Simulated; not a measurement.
## Geometry relaxation, with input and output: C4H5F3O2

C4H5F3O2, SMILES CCOC(=O)C(F)(F)F, computed with RKS PBE0-D4/def2-SVP.

Figures and captions count atoms from 1; the log counts them from 0 in places.

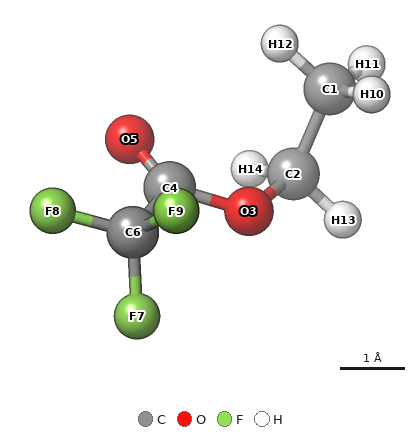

Fig. 1: The structure as given in the input (ball-and-stick view, seen at a tilt; atoms are numbered from 1 in the order of the input). Bond lengths as drawn: C–C 1.51 to 1.55 Å, C–F 1.32 to 1.33 Å, C–H 1.09 Å and C–O 1.19 to 1.44 Å.

## Input file
```yaml
crystal:
  periodic: [false, false, false]
  atoms:
    - { symbol: C, position_ang: [-3.20046407, 0.13302906, 0.39428717] }
    - { symbol: C, position_ang: [-2.33944236, -0.78113618, -0.43894881] }
    - { symbol: O, position_ang: [-1.03568756, -0.20504953, -0.66037609] }
    - { symbol: C, position_ang: [-0.14126103, -0.39536548, 0.28901793] }
    - { symbol: O, position_ang: [-0.27561277, -1.00371479, 1.30742508] }
    - { symbol: C, position_ang: [1.17917082, 0.30639159, -0.10183615] }
    - { symbol: F, position_ang: [1.63632145, -0.16288579, -1.26305714] }
    - { symbol: F, position_ang: [2.10025508, 0.10661536, 0.82432764] }
    - { symbol: F, position_ang: [0.9852861, 1.62010893, -0.23081644] }
    - { symbol: H, position_ang: [-3.29031688, 1.11522579, -0.07282151] }
    - { symbol: H, position_ang: [-4.20088333, -0.2954187, 0.48677587] }
    - { symbol: H, position_ang: [-2.78822704, 0.25183388, 1.39702509] }
    - { symbol: H, position_ang: [-2.74357633, -0.91638682, -1.44148927] }
    - { symbol: H, position_ang: [-2.21077209, -1.7551173, 0.03519661] }
basis:
  gaussian: { orbitals: def2-SVP }
hamiltonian:
  xc: pbe0
  dispersion: d4
relax:
  f_tol: 0.004
  max_steps: 80
```

Command:
```bash
dft run input.yaml --threads 4 --pin off --max-ram 10240MiB --backend cpu --events-out ev --progress --plain --runs-dir out
```

## Output
```
The last accepted step is kept in [file] (removed where the run ends without a failure and the disk answers)
Engine: dft, aarch64-unknown-linux-gnu
Functional definition: PBE0
  parameter a = 0.25
  parameter kappa = 0.804
  parameter beta = 0.06672455060314922
  exchange = (1 - a)*pbe_x(kappa = kappa, mu = beta*pi^2/3) + a*exact_x
  correlation = pbe_c(beta = beta)
1644 factors; integrals over basis functions are off by at most 2.8e-4 eV
mean field evaluation 1: about -16437.4934 eV, gradient 6.4e1 eV
mean field evaluation 2: about -16428.4503 eV, gradient 9.7e1 eV
mean field evaluation 4: about -16445.0388 eV, gradient 5.8e0 eV
mean field evaluation 8: about -16445.1739 eV, gradient 5.1e-1 eV
mean field evaluation 16: about -16445.1744 eV, gradient 4.7e-5 eV
mean field -16445.17438903 eV, -604.3490118574 hartree, gradient 4.8e-5 eV, S^2 0.000000; 0 other end points of the search recorded, 0 dependent functions left out
the calculation of the forces begins
reference -16445.17441169 eV, -604.3490126901 hartree; 36, 36 occupied and 115, 115 virtual orbitals, 1644 factors
relax step   1: F+E_penalty+E_count = -16445.41895688 eV  Δ(F+E_penalty+E_count) = +0.000e0 eV  max|allowed force component| = 3.636e-1 eV/Å  Δτ_max = 0.0000 Å  (28 SCF iters, accepted)
these checks for a lower state are left out or cut short: starts, cluster_reference, orbital_swaps, neighbouring_geometries, increment
1644 factors; integrals over basis functions are off by at most 2.8e-4 eV
mean field -16445.18226256 eV, -604.3493012043 hartree, gradient 9.9e-6 eV, S^2 0.000000; 0 other end points of the search recorded, 0 dependent functions left out
the calculation of the forces begins
reference -16445.18228520 eV, -604.3493020363 hartree; 36, 36 occupied and 115, 115 virtual orbitals, 1644 factors
relax step   2: F+E_penalty+E_count = -16445.42681648 eV  Δ(F+E_penalty+E_count) = -7.860e-3 eV  max|allowed force component| = 1.498e-1 eV/Å  Δτ_max = 0.0079 Å  (33 SCF iters, accepted)
these checks for a lower state are left out or cut short: starts, cluster_reference, orbital_swaps, neighbouring_geometries, increment
1644 factors; integrals over basis functions are off by at most 2.9e-4 eV
mean field -16445.18327218 eV, -604.3493383071 hartree, gradient 9.9e-6 eV, S^2 0.000000; 0 other end points of the search recorded, 0 dependent functions left out
the calculation of the forces begins
reference -16445.18329479 eV, -604.3493391379 hartree; 36, 36 occupied and 115, 115 virtual orbitals, 1644 factors
relax step   3: F+E_penalty+E_count = -16445.42790195 eV  Δ(F+E_penalty+E_count) = -1.085e-3 eV  max|allowed force component| = 4.580e-2 eV/Å  Δτ_max = 0.0071 Å  (25 SCF iters, accepted)
these checks for a lower state are left out or cut short: starts, cluster_reference, orbital_swaps, neighbouring_geometries, increment
1644 factors; integrals over basis functions are off by at most 2.9e-4 eV
mean field evaluation 32: about -16445.1832 eV, gradient 2.0e-1 eV
mean field -16445.18333949 eV, -604.3493407806 hartree, gradient 1.6e-5 eV, S^2 0.000000; 0 other end points of the search recorded, 0 dependent functions left out
the calculation of the forces begins
reference -16445.18336208 eV, -604.3493416110 hartree; 36, 36 occupied and 115, 115 virtual orbitals, 1644 factors
relax step   4: F+E_penalty+E_count = -16445.42798117 eV  Δ(F+E_penalty+E_count) = -7.921e-5 eV  max|allowed force component| = 1.216e-2 eV/Å  Δτ_max = 0.0026 Å  (25 SCF iters, accepted)
these checks for a lower state are left out or cut short: starts, cluster_reference, orbital_swaps, neighbouring_geometries, increment
1644 factors; integrals over basis functions are off by at most 2.9e-4 eV
mean field -16445.18333679 eV, -604.3493406813 hartree, gradient 9.7e-6 eV, S^2 0.000000; 0 other end points of the search recorded, 0 dependent functions left out
the calculation of the forces begins
reference -16445.18335937 eV, -604.3493415113 hartree; 36, 36 occupied and 115, 115 virtual orbitals, 1644 factors
relax step   5: F+E_penalty+E_count = -16445.42799686 eV  Δ(F+E_penalty+E_count) = -1.570e-5 eV  max|allowed force component| = 5.945e-3 eV/Å  Δτ_max = 0.0024 Å  (25 SCF iters, accepted)
these checks for a lower state are left out or cut short: starts, cluster_reference, orbital_swaps, neighbouring_geometries, increment
1644 factors; integrals over basis functions are off by at most 2.9e-4 eV
mean field -16445.18333725 eV, -604.3493406985 hartree, gradient 8.6e-5 eV, S^2 0.000000; 0 other end points of the search recorded, 0 dependent functions left out
the calculation of the forces begins
reference -16445.18335984 eV, -604.3493415284 hartree; 36, 36 occupied and 115, 115 virtual orbitals, 1644 factors
relax step   6: F+E_penalty+E_count = -16445.42800250 eV  Δ(F+E_penalty+E_count) = -5.636e-6 eV  max|allowed force component| = 5.560e-3 eV/Å  Δτ_max = 0.0016 Å  (22 SCF iters, accepted)
these checks for a lower state are left out or cut short: starts, cluster_reference, orbital_swaps, neighbouring_geometries, increment
1644 factors; integrals over basis functions are off by at most 2.9e-4 eV
mean field -16445.18332428 eV, -604.3493402215 hartree, gradient 1.5e-5 eV, S^2 0.000000; 0 other end points of the search recorded, 0 dependent functions left out
the calculation of the forces begins
reference -16445.18334686 eV, -604.3493410513 hartree; 36, 36 occupied and 115, 115 virtual orbitals, 1644 factors
relax step   7: F+E_penalty+E_count = -16445.42800693 eV  Δ(F+E_penalty+E_count) = -4.427e-6 eV  max|allowed force component| = 2.533e-3 eV/Å  Δτ_max = 0.0022 Å  (25 SCF iters, accepted)
1644 factors; integrals over basis functions are off by at most 2.9e-4 eV
mean field evaluation 64: about -16445.1833 eV, gradient 4.5e-2 eV
```

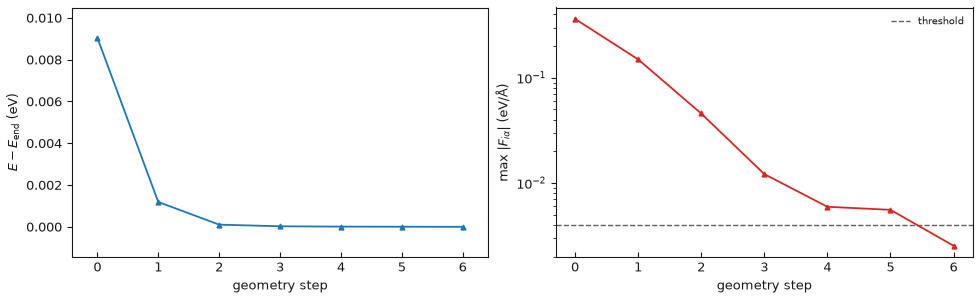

Fig. 2: Progress of the relaxation, step by step (the first geometry is step 0 here and step 1 in the log).

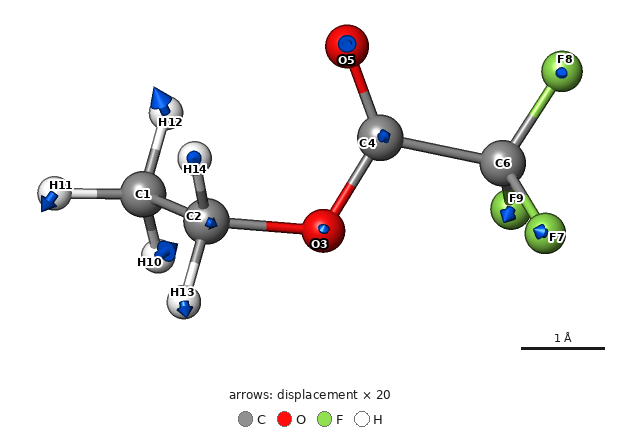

Fig. 3: The starting structure with the displacements as blue arrows, magnified 20 times (ball-and-stick view, seen at an oblique angle). The two geometries are laid on each other by the best rigid fit. The largest moves after the best rigid fit, 0.020 Å, are those of H10 and H12. Largest moves by element: H 0.020 Å, O 0.013 Å, F 0.011 Å, C 0.008 Å. Among the contacts that change: C1–H10 1.091 → 1.100 Å, C2–O3 1.442 → 1.436 Å, C4–C6 1.546 → 1.540 Å. Over 6 geometry steps the energy falls by 0.009 eV. The largest force component goes from 0.36 to 0.0025 eV/Å. (Atoms are counted from 1 in the order of the input.)

```
mean field -16445.18332428 eV, -604.3493402215 hartree, gradient 1.5e-5 eV, S^2 0.000000; 1 other end points of the search recorded, 0 dependent functions left out
the calculation of the forces begins
reference -16445.18334686 eV, -604.3493410513 hartree; 36, 36 occupied and 115, 115 virtual orbitals, 1644 factors
Total energy: -16445.42802951 eV, -604.3583329729 hartree
Atom 0 at    -3.199253     0.131424     0.394880 Å, force     0.001711    -0.000542    -0.000521 eV/Å
Atom 1 at    -2.333445    -0.778898    -0.442764 Å, force    -0.000304     0.000475     0.000496 eV/Å
Atom 2 at    -1.033352    -0.209339    -0.657963 Å, force     0.000266    -0.000130    -0.000905 eV/Å
Atom 3 at    -0.135390    -0.390680     0.291930 Å, force    -0.002390     0.002533    -0.000284 eV/Å
Atom 4 at    -0.276605    -0.993502     1.315187 Å, force     0.001530    -0.000504     0.000649 eV/Å
Atom 5 at     1.179159     0.307210    -0.104202 Å, force     0.000936    -0.000706     0.000899 eV/Å
Atom 6 at     1.630208    -0.169919    -1.261166 Å, force     0.000388     0.000107    -0.000086 eV/Å
Atom 7 at     2.098231     0.111884     0.823313 Å, force    -0.001068     0.000131    -0.000254 eV/Å
Atom 8 at     0.980013     1.616456    -0.240030 Å, force     0.000072    -0.000853    -0.000148 eV/Å
Atom 9 at    -3.278935     1.128202    -0.062889 Å, force    -0.000284     0.000889    -0.000094 eV/Å
Atom 10 at    -4.211330    -0.291852     0.477829 Å, force    -0.000626    -0.000388     0.000046 eV/Å
Atom 11 at    -2.790733     0.236465     1.410008 Å, force     0.000168     0.000084     0.000857 eV/Å
Atom 12 at    -2.743509    -0.916085    -1.452009 Å, force    -0.000437    -0.000059    -0.000644 eV/Å
Atom 13 at    -2.210270    -1.763238     0.032587 Å, force     0.000037    -0.001036    -0.000011 eV/Å
Dipole moment:    -0.586735    -0.043226    -0.202113 e Å
```

## Trajectory as extended XYZ (Å, eV, eV/Å), 7 frames, from step=1 to step=7
```
14
Properties=species:S:1:pos:R:3:forces:R:3 step=1 energy=-16445.41896
C    -3.2005    0.1330    0.3943    0.1001  -0.1609  -0.1480
C    -2.3394   -0.7811   -0.4389    0.2454   0.3636   0.0247
O    -1.0357   -0.2051   -0.6604   -0.1618  -0.1069   0.0709
C    -0.1413   -0.3954    0.2890    0.3028   0.2060  -0.1818
O    -0.2756   -1.0037    1.3074   -0.0845  -0.1059   0.1451
C     1.1792    0.3064   -0.1018    0.0627   0.0645  -0.0751
F     1.6363   -0.1629   -1.2631   -0.0859   0.0272   0.1066
F     2.1003    0.1066    0.8243   -0.0837  -0.0164  -0.0201
F     0.9853    1.6201   -0.2308   -0.0252  -0.1369   0.0131
H    -3.2903    1.1152   -0.0728   -0.0220   0.2640  -0.1178
H    -4.2009   -0.2954    0.4868   -0.2619  -0.0952   0.0394
H    -2.7882    0.2518    1.3970    0.1103   0.0256   0.2759
H    -2.7436   -0.9164   -1.4415   -0.1304  -0.0576  -0.2643
H    -2.2108   -1.7551    0.0352    0.0340  -0.2711   0.1315
14
Properties=species:S:1:pos:R:3:forces:R:3 step=2 energy=-16445.42682
C    -3.2012    0.1331    0.3939    0.0281  -0.0429  -0.0403
C    -2.3368   -0.7794   -0.4408    0.1339   0.1213  -0.0127
O    -1.0337   -0.2062   -0.6596   -0.1276  -0.0627   0.0404
C    -0.1371   -0.3940    0.2891    0.1498   0.0795  -0.0336
O    -0.2735   -1.0016    1.3097   -0.0468  -0.0259   0.0180
C     1.1801    0.3068   -0.1027   -0.0028   0.0131  -0.0325
F     1.6337   -0.1646   -1.2626   -0.0291   0.0203   0.0499
F     2.0988    0.1068    0.8246   -0.0243   0.0003  -0.0137
F     0.9824    1.6183   -0.2324    0.0000  -0.0623   0.0039
H    -3.2890    1.1229   -0.0720   -0.0065   0.0711  -0.0248
H    -4.2083   -0.2953    0.4857   -0.0649  -0.0221   0.0088
H    -2.7879    0.2482    1.4035    0.0261   0.0086   0.0724
H    -2.7444   -0.9180   -1.4483   -0.0359  -0.0205  -0.0684
H    -2.2083   -1.7590    0.0367    0.0000  -0.0778   0.0327
14
Properties=species:S:1:pos:R:3:forces:R:3 step=3 energy=-16445.42790
C    -3.2001    0.1329    0.3937   -0.0108  -0.0017   0.0059
C    -2.3346   -0.7793   -0.4419    0.0434   0.0178  -0.0120
O    -1.0338   -0.2075   -0.6582   -0.0458  -0.0225   0.0080
C    -0.1356   -0.3922    0.2902    0.0431   0.0057   0.0084
O    -0.2738   -0.9990    1.3116   -0.0189  -0.0003  -0.0064
C     1.1794    0.3071   -0.1034   -0.0132   0.0011  -0.0092
F     1.6308   -0.1656   -1.2622   -0.0015   0.0014   0.0052
F     2.0979    0.1081    0.8237    0.0047   0.0006   0.0012
F     0.9804    1.6170   -0.2344    0.0020  -0.0018  -0.0003
H    -3.2845    1.1274   -0.0687    0.0024  -0.0072   0.0034
H    -4.2107   -0.2933    0.4823    0.0055   0.0046  -0.0008
H    -2.7886    0.2439    1.4073   -0.0027  -0.0010  -0.0074
H    -2.7437   -0.9192   -1.4514   -0.0011  -0.0008   0.0078
H    -2.2084   -1.7621    0.0363   -0.0070   0.0041  -0.0037
14
Properties=species:S:1:pos:R:3:forces:R:3 step=4 energy=-16445.42798
C    -3.2001    0.1324    0.3938   -0.0038   0.0041   0.0060
C    -2.3337   -0.7789   -0.4419    0.0059  -0.0050  -0.0065
O    -1.0339   -0.2083   -0.6577   -0.0065  -0.0053   0.0028
C    -0.1349   -0.3922    0.2906    0.0087   0.0041   0.0122
O    -0.2743   -0.9978    1.3126   -0.0065   0.0010  -0.0082
C     1.1794    0.3072   -0.1038   -0.0037  -0.0007  -0.0048
F     1.6305   -0.1664   -1.2622    0.0010  -0.0010  -0.0016
F     2.0983    0.1091    0.8231    0.0035   0.0008   0.0017
F     0.9800    1.6168   -0.2357   -0.0004   0.0006   0.0005
H    -3.2828    1.1277   -0.0671    0.0007  -0.0041   0.0028
H    -4.2113   -0.2927    0.4804    0.0061   0.0017  -0.0022
H    -2.7899    0.2418    1.4081   -0.0024  -0.0004  -0.0049
H    -2.7433   -0.9185   -1.4512    0.0001   0.0005   0.0052
H    -2.2092   -1.7621    0.0356   -0.0027   0.0036  -0.0030
14
Properties=species:S:1:pos:R:3:forces:R:3 step=5 energy=-16445.42800
C    -3.1997    0.1321    0.3941   -0.0013   0.0002   0.0016
C    -2.3334   -0.7790   -0.4421   -0.0051  -0.0013   0.0020
O    -1.0338   -0.2088   -0.6574    0.0059   0.0017  -0.0028
C    -0.1350   -0.3914    0.2915   -0.0013  -0.0036  -0.0046
O    -0.2750   -0.9965    1.3135   -0.0011  -0.0006   0.0053
C     1.1792    0.3072   -0.1040   -0.0001   0.0016   0.0000
F     1.6299   -0.1673   -1.2622   -0.0005  -0.0011   0.0003
F     2.0986    0.1100    0.8227    0.0010   0.0001   0.0000
F     0.9799    1.6167   -0.2369    0.0002   0.0022  -0.0006
H    -3.2809    1.1280   -0.0656    0.0004  -0.0010   0.0002
H    -4.2112   -0.2921    0.4788    0.0002   0.0004  -0.0002
H    -2.7906    0.2399    1.4088   -0.0003  -0.0008  -0.0010
H    -2.7433   -0.9180   -1.4513    0.0009   0.0014   0.0005
H    -2.2100   -1.7627    0.0347    0.0010   0.0008  -0.0007
14
Properties=species:S:1:pos:R:3:forces:R:3 step=6 energy=-16445.42800
C    -3.1996    0.1319    0.3944    0.0017  -0.0006  -0.0002
C    -2.3334   -0.7790   -0.4424   -0.0039   0.0001   0.0020
O    -1.0335   -0.2091   -0.6575    0.0040   0.0001  -0.0023
C    -0.1350   -0.3913    0.2917   -0.0056  -0.0003   0.0029
O    -0.2757   -0.9953    1.3144    0.0023   0.0015  -0.0021
C     1.1792    0.3073   -0.1041    0.0013  -0.0005   0.0008
F     1.6300   -0.1684   -1.2618    0.0001  -0.0003  -0.0003
F     2.0986    0.1109    0.8229   -0.0004   0.0003  -0.0003
F     0.9799    1.6166   -0.2383   -0.0002  -0.0004  -0.0001
H    -3.2800    1.1281   -0.0644    0.0000   0.0006  -0.0004
H    -4.2113   -0.2919    0.4782   -0.0011  -0.0005   0.0000
H    -2.7909    0.2384    1.4093    0.0003  -0.0004   0.0008
H    -2.7434   -0.9171   -1.4515    0.0003   0.0007  -0.0010
H    -2.2102   -1.7629    0.0338    0.0011  -0.0005   0.0001
14
Properties=species:S:1:pos:R:3:forces:R:3 step=7 energy=-16445.42801
C    -3.1993    0.1314    0.3949    0.0017  -0.0005  -0.0005
C    -2.3334   -0.7789   -0.4428   -0.0003   0.0005   0.0005
O    -1.0334   -0.2093   -0.6580    0.0003  -0.0001  -0.0009
C    -0.1354   -0.3907    0.2919   -0.0024   0.0025  -0.0003
O    -0.2766   -0.9935    1.3152    0.0015  -0.0005   0.0006
C     1.1792    0.3072   -0.1042    0.0009  -0.0007   0.0009
F     1.6302   -0.1699   -1.2612    0.0004   0.0001  -0.0001
F     2.0982    0.1119    0.8233   -0.0011   0.0001  -0.0003
F     0.9800    1.6165   -0.2400    0.0001  -0.0009  -0.0001
H    -3.2789    1.1282   -0.0629   -0.0003   0.0009  -0.0001
H    -4.2113   -0.2919    0.4778   -0.0006  -0.0004   0.0000
H    -2.7907    0.2365    1.4100    0.0002   0.0001   0.0009
H    -2.7435   -0.9161   -1.4520   -0.0004  -0.0001  -0.0006
H    -2.2103   -1.7632    0.0326    0.0000  -0.0010   0.0000
```

## Summary

| quantity | value |
| --- | --- |
| outcome | converged |
| total energy | −16445.4280 eV |
| mean-field energy | −16445.1833 eV |
| SCF solution under orbital rotations | stable |
| largest force (length of the vector) at the end | 0.003 eV/Å |
| hardware | 4 threads of Arm Neoverse N1, 98 GiB of memory available, shared host |
| wall time | 41 s (CPU time 2.6 min) |
| peak memory | 0.47 GiB |
